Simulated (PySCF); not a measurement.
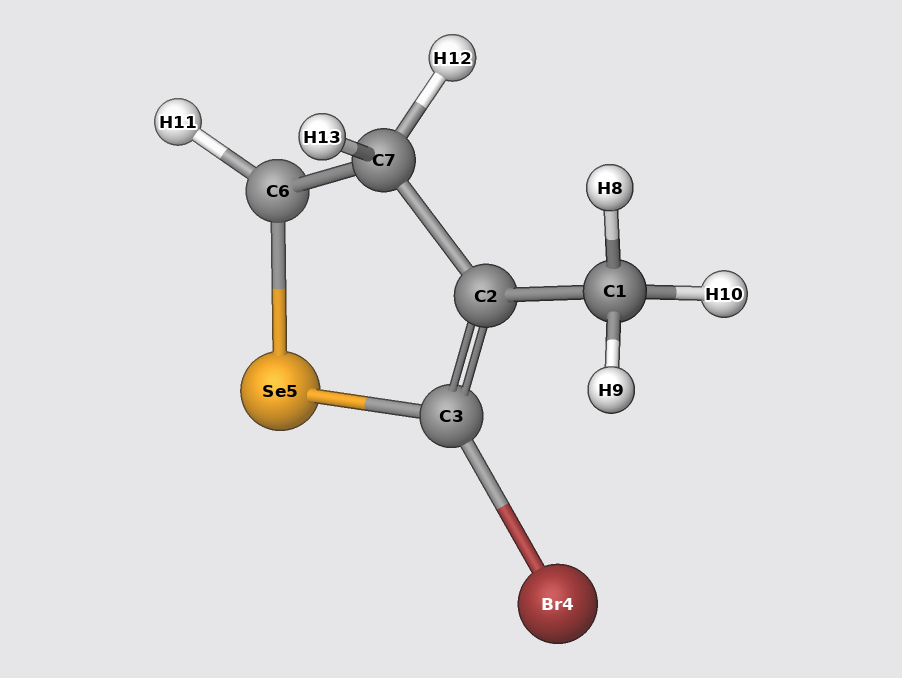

The species is neutral and a spin doublet. Computed geometry: GFN2-xTB optimisation. No frequency run is at hand to confirm it as a minimum. Electric field gradients from the ground-state density, UKS B3LYP, def2-TZVP-core on Br Se, pcH-1 on C H, non-relativistic (PySCF 2.14.0), non-relativistic apart from any core potentials.

Give the largest field-gradient component, the quadrupole coupling constant and the asymmetry for 79Br at Br4 (Q = 313 mb), 2H at H8 (Q = 2.86 mb), 2H at H9 (Q = 2.86 mb), 2H at H10 (Q = 2.86 mb), 2H at H11 (Q = 2.86 mb).

```
atom  V_zz (a.u.)  e²qQ/h (MHz)     η
 Br4        7.771         571.5  0.06
  H8        0.305         0.205  0.05
  H9        0.299         0.201  0.04
 H10        0.299         0.201  0.03
 H11        0.333         0.224  0.12
```

The geometry is semi-empirical. Around Br, Se such bond lengths and angles can be off by a tenth of an ångström or more and by several degrees, and values that hang on the shape move with them.

Run time: the PySCF run behind this (13 atoms in its input) took 7.9 min (wall time) on one thread of Arm Neoverse V2, with a peak memory of 1.5 GiB. The host was shared, so the time is rough.
